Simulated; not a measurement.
Geometry relaxation of ZrN$_{4}$H$_{9}$F (part 2 of 2)

Continued. System: ZrN$_{4}$H$_{9}$F. Method: RKS PBE/def2-SVP. The input holds or restrains some coordinates. It belongs to a series of runs on one base structure; here: pulled along the bonds that form and break, towards end B.

Geometry of the input (Å):
```
Zr 0.0000  0.0000  0.0000
N  0.0000  0.0000  2.5600
H  -0.8770  -0.2713  3.0900
H  0.8770  0.2713  3.0900
N  2.0840  0.0000  -0.7359
H  2.5823  -0.9180  -0.9166
H  2.5853  0.9180  -0.9082
N  -1.0409  1.8034  -0.7359
H  -2.0610  1.7482  -1.0186
H  -0.5204  2.7241  -0.8065
N  -1.0409  -1.8034  -0.7359
H  -1.5759  -2.4197  -0.0595
H  -1.0055  -2.0526  -1.7656
F  -2.1637  0.0069  0.7189
H  -1.4250  0.0045  1.9368
```

```
mean field -10093.42533214 eV, -370.9265393867 hartree, gradient 1.9e-5 eV, S^2 0.000000; 1 other end points of the search recorded, 0 dependent functions left out
the calculation of the forces begins
reference -10093.42542838 eV, -370.9265429233 hartree; 29, 29 occupied and 117, 117 virtual orbitals, 1636 factors
Total energy: -10093.42542838 eV, -370.9265429233 hartree
Atom 0 at    -0.644063    -0.338569    -0.300854 Å, force     0.052438    -0.026863     0.092824 eV/Å
Atom 1 at     0.348429     0.662085     2.798815 Å, force    -0.465690    -0.227203    -0.157120 eV/Å
Atom 2 at     0.873063     0.152830     3.523160 Å, force     0.008825    -0.000268    -0.010118 eV/Å
Atom 3 at     0.219036     1.612772     3.169493 Å, force    -0.004905     0.012102    -0.000670 eV/Å
Atom 4 at     1.372914    -0.538560    -0.089701 Å, force    -0.011938     0.020489     0.095293 eV/Å
Atom 5 at     2.132328    -1.052175    -0.547356 Å, force    -0.050180     0.012236    -0.021605 eV/Å
Atom 6 at     1.707695    -0.141510     0.802224 Å, force     0.022639     0.002379     0.015403 eV/Å
Atom 7 at    -0.998830     1.537374    -1.053146 Å, force     0.010565     0.013468     0.082042 eV/Å
Atom 8 at    -1.932328     1.945725    -1.188674 Å, force    -0.016096     0.007347     0.031258 eV/Å
Atom 9 at    -0.307388     2.279544    -1.206213 Å, force     0.007917    -0.003704    -0.054754 eV/Å
Atom 10 at    -1.204970    -1.601001    -1.810512 Å, force    -0.021614    -0.021382     0.043930 eV/Å
Atom 11 at    -1.396832    -2.604185    -1.693714 Å, force    -0.015621    -0.002939     0.005777 eV/Å
Atom 12 at    -1.430474    -1.349433    -2.778403 Å, force     0.018171     0.016636    -0.026226 eV/Å
Atom 13 at    -1.718803    -0.781237     1.297384 Å, force     0.030801     0.006655    -0.101402 eV/Å
Atom 14 at    -0.601476     0.227740     2.790498 Å, force     0.434689     0.191049     0.005369 eV/Å
Dipole moment:     0.155652     0.172317     0.147320 e Å
```

Trajectory as extended XYZ (Å, eV, eV/Å), 7 of the 23 frames kept, from step=1 to step=23:
```
15
Properties=species:S:1:pos:R:3:forces:R:3 step=1 energy=-10088.11854
Zr    0.0000    0.0000    0.0000   -1.8745  -0.2078  -0.5427
N     0.0000    0.0000    2.5600   -1.7592  -0.9079  -2.7833
H    -0.8770   -0.2713    3.0900    1.8505  -0.2589   1.2932
H     0.8770    0.2713    3.0900   -1.7883   0.1463  -0.2612
N     2.0840    0.0000   -0.7359   -1.8638   0.1254   0.8113
H     2.5823   -0.9180   -0.9166   -0.0877   1.5881   0.0067
H     2.5853    0.9180   -0.9082   -0.0256  -1.6033  -0.0342
N    -1.0409    1.8034   -0.7359    1.7023  -1.1782   0.3461
H    -2.0610    1.7482   -1.0186    1.4542   0.6043   0.4249
H    -0.5204    2.7241   -0.8065   -1.2100  -0.9031  -0.3081
N    -1.0409   -1.8034   -0.7359    1.6772   1.1983   0.1648
H    -1.5759   -2.4197   -0.0595    0.4278   0.6854  -1.4293
H    -1.0055   -2.0526   -1.7656   -0.2511  -0.2733   1.5044
F    -2.1637    0.0069    0.7189    1.6817  -0.3866   3.6163
H    -1.4250    0.0045    1.9368    0.0662   1.3714  -2.8087
15
Properties=species:S:1:pos:R:3:forces:R:3 step=5 energy=-10091.10165
Zr   -0.2480   -0.0242   -0.4447    0.4338   0.0635   0.8973
N    -0.1942    0.0009    2.9360   -2.3296  -0.6838  -1.5860
H    -0.8399   -0.5097    3.5382    1.0695  -0.3047   0.8147
H     0.7511    0.2925    3.1331   -0.1514   0.3423   0.1776
N     1.8727    0.0054   -0.7726   -0.2971   0.0444   0.0572
H     2.4999   -0.8156   -0.8683   -0.3102   0.1755   0.0909
H     2.5120    0.8202   -0.8534   -0.3047  -0.2018   0.1213
N    -0.9671    1.8234   -0.9205   -0.3145  -0.0152  -0.4140
H    -2.0071    1.8630   -0.9454    0.6242   0.3500   0.0615
H    -0.5448    2.7554   -0.9048   -0.0906   0.1586  -0.3584
N    -0.8909   -1.9151   -0.8409    0.1905  -0.3938  -0.3793
H    -1.6098   -2.3459   -0.2263    0.1284   0.2872  -0.6613
H    -0.9948   -2.2052   -1.8165   -0.0714  -0.6086  -0.1290
F    -2.0252   -0.0495    0.4733    0.1006   0.0146   1.1123
H    -0.8956    0.3158    2.2257    1.3228   0.7718   0.1952
15
Properties=species:S:1:pos:R:3:forces:R:3 step=8 energy=-10092.64802
Zr   -0.3574   -0.0720   -0.3748   -0.2523  -0.2172   0.5235
N    -0.0425   -0.0854    3.0053   -0.2383   1.4092  -0.8153
H    -0.5724   -0.5952    3.7213    0.1952  -0.0722   0.1936
H     0.6453    0.5544    3.4672   -0.5619  -0.5653  -0.0289
N     1.7117   -0.0048   -0.6553   -0.0188   0.0719   0.0438
H     2.3102   -0.8323   -0.7974   -0.1371   0.0198   0.0450
H     2.3606    0.7977   -0.6285   -0.1751  -0.0774   0.1357
N    -0.9841    1.7433   -1.0906    0.0972   0.4762  -0.1900
H    -1.9947    1.9575   -1.0674    0.2168   0.0287  -0.0348
H    -0.4768    2.6113   -1.3536   -0.2546  -0.5429  -0.0770
N    -0.9215   -1.8711   -1.2002   -0.0554   0.1047  -0.2725
H    -1.6705   -2.3270   -0.6521    0.0714   0.0231  -0.2507
H    -0.9443   -2.2377   -2.1628    0.0346   0.0059   0.2046
F    -1.8666   -0.1805    0.9179    0.3284   0.0554   0.0002
H    -0.7789    0.5534    2.5840    0.7498  -0.7201   0.5228
15
Properties=species:S:1:pos:R:3:forces:R:3 step=12 energy=-10093.12215
Zr   -0.5398   -0.0590   -0.3054    0.0167   0.0279   0.3847
N     0.1774    0.0335    3.0221   -0.6126   0.1983  -0.1121
H    -0.0990   -0.8216    3.5368    0.1400   0.2025  -0.1113
H     0.7177    0.6054    3.6882   -0.0617  -0.0663  -0.0244
N     1.5188    0.0436   -0.4035    0.1562   0.0582  -0.0379
H     2.0991   -0.7470   -0.7226   -0.0733   0.1186   0.0289
H     2.1605    0.7502   -0.0068   -0.2219  -0.2293   0.0153
N    -1.0280    1.6553   -1.3151   -0.0150   0.1747  -0.1633
H    -1.9788    2.0546   -1.3508    0.1618  -0.0595  -0.0133
H    -0.4104    2.2363   -1.9010   -0.1472  -0.1573   0.0891
N    -0.9981   -1.7837   -1.3197   -0.0768  -0.0228  -0.0443
H    -1.7008   -2.4215   -0.9156    0.0869   0.0022  -0.0760
H    -0.9042   -2.0171   -2.3162   -0.0154   0.0382   0.0653
F    -1.8655   -0.0466    1.1616    0.0939   0.0318  -0.1781
H    -0.7305    0.5292    2.8611    0.5685  -0.3172   0.1774
15
Properties=species:S:1:pos:R:3:forces:R:3 step=16 energy=-10093.28228
Zr   -0.6292   -0.0822   -0.2740    0.0213  -0.0374   0.1524
N     0.3014    0.2936    2.9821   -0.7891  -0.1859   0.0653
H     0.4428   -0.6691    3.3532   -0.0063   0.4492  -0.1140
H     0.6079    0.9314    3.7372   -0.0728  -0.1565  -0.1612
N     1.4251   -0.1111   -0.1864    0.3905  -0.0568   0.0626
H     2.0500   -0.6519   -0.8144   -0.2484   0.2358   0.3210
H     1.9885    0.2751    0.5962   -0.2879  -0.2102  -0.3193
N    -1.0376    1.5932   -1.3767    0.0354  -0.0058  -0.0197
H    -1.9793    1.9782   -1.5263    0.0229  -0.0062  -0.0039
H    -0.3601    2.1970   -1.8549   -0.0285   0.0077   0.0242
N    -1.0944   -1.6796   -1.4740   -0.1442  -0.1562   0.0117
H    -1.5071   -2.5548   -1.1062    0.1381   0.2191  -0.1342
H    -1.1414   -1.7137   -2.5005   -0.0210   0.0021   0.1162
F    -1.9013   -0.1804    1.2343    0.1320  -0.0264  -0.0808
H    -0.7470    0.3857    2.9233    0.8580  -0.0725   0.0797
15
Properties=species:S:1:pos:R:3:forces:R:3 step=19 energy=-10093.38283
Zr   -0.6565   -0.2095   -0.3021   -0.0372  -0.0177   0.2929
N     0.3404    0.5188    2.8725   -0.4700  -0.1601   0.0457
H     0.7322   -0.3102    3.3504   -0.0559   0.1497  -0.0439
H     0.4960    1.3069    3.5216   -0.0541  -0.1067  -0.1212
N     1.3717   -0.3292   -0.0763    0.2268  -0.0721   0.0524
H     2.0997   -0.7727   -0.6559   -0.1690   0.0592   0.1723
H     1.7708   -0.0369    0.8329   -0.1015   0.0031  -0.2266
N    -1.0300    1.5699   -1.2446    0.0338   0.0739  -0.0142
H    -1.9681    1.9764   -1.3569    0.0151  -0.0057  -0.0022
H    -0.3454    2.2544   -1.5876   -0.0395  -0.0326   0.0252
N    -1.1578   -1.6459   -1.6728   -0.0488  -0.0566  -0.0303
H    -1.4227   -2.6054   -1.4060    0.0376   0.0712  -0.0576
H    -1.2990   -1.5466   -2.6846   -0.0055  -0.0025   0.0507
F    -1.8218   -0.5018    1.2672    0.0883  -0.0163  -0.1588
H    -0.6911    0.3431    2.8551    0.5799   0.1133   0.0156
15
Properties=species:S:1:pos:R:3:forces:R:3 step=23 energy=-10093.42533
Zr   -0.6441   -0.3386   -0.3009    0.0524  -0.0269   0.0928
N     0.3484    0.6621    2.7988   -0.4657  -0.2272  -0.1571
H     0.8731    0.1528    3.5232    0.0088  -0.0003  -0.0101
H     0.2190    1.6128    3.1695   -0.0049   0.0121  -0.0007
N     1.3729   -0.5386   -0.0897   -0.0119   0.0205   0.0953
H     2.1323   -1.0522   -0.5474   -0.0502   0.0122  -0.0216
H     1.7077   -0.1415    0.8022    0.0226   0.0024   0.0154
N    -0.9988    1.5374   -1.0531    0.0106   0.0135   0.0820
H    -1.9323    1.9457   -1.1887   -0.0161   0.0073   0.0313
H    -0.3074    2.2795   -1.2062    0.0079  -0.0037  -0.0548
N    -1.2050   -1.6010   -1.8105   -0.0216  -0.0214   0.0439
H    -1.3968   -2.6042   -1.6937   -0.0156  -0.0029   0.0058
H    -1.4305   -1.3494   -2.7784    0.0182   0.0166  -0.0262
F    -1.7188   -0.7812    1.2974    0.0308   0.0067  -0.1014
H    -0.6015    0.2277    2.7905    0.4347   0.1910   0.0054
```

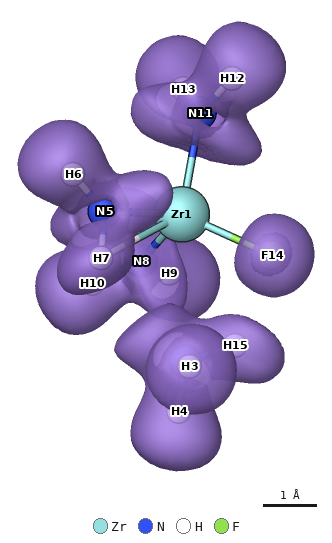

*Isosurface of the ELF at 0.75 (purple), seen at an oblique angle. Core shells and regions of very low density are left out.*

Along the contacts the grid gives the following. Zr1···N2 (3.41 Å): the ELF is only about 0 between them. Zr–F (1.98 Å): the ELF peaks at about 0.85 in the valence shell of F, 0.5 Å from its nucleus, and drops to about 0.20 between the two atoms.

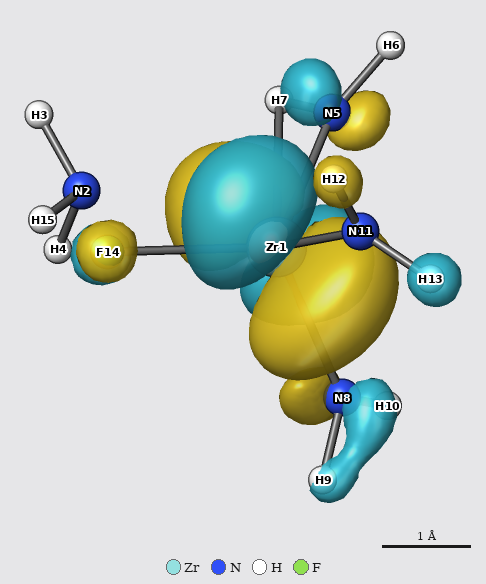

*One frontier orbital at ±0.15 Å⁻³ᐟ² (yellow and cyan are the two phases), seen at an oblique angle.*

The LUMO, at −0.62 eV. By Hirshfeld shares it lies mainly on Zr1 (70 %).

Key numbers:

```tsv
quantity	value
outcome	converged under the restraints of the input
total energy	−10093.4254 eV
mean-field energy	−10093.4254 eV
largest force (length of the vector) at the end, held atoms and coordinates included	0.541 eV/Å
wall time	55 s (CPU time 3.4 min)
peak memory	0.21 GiB
```
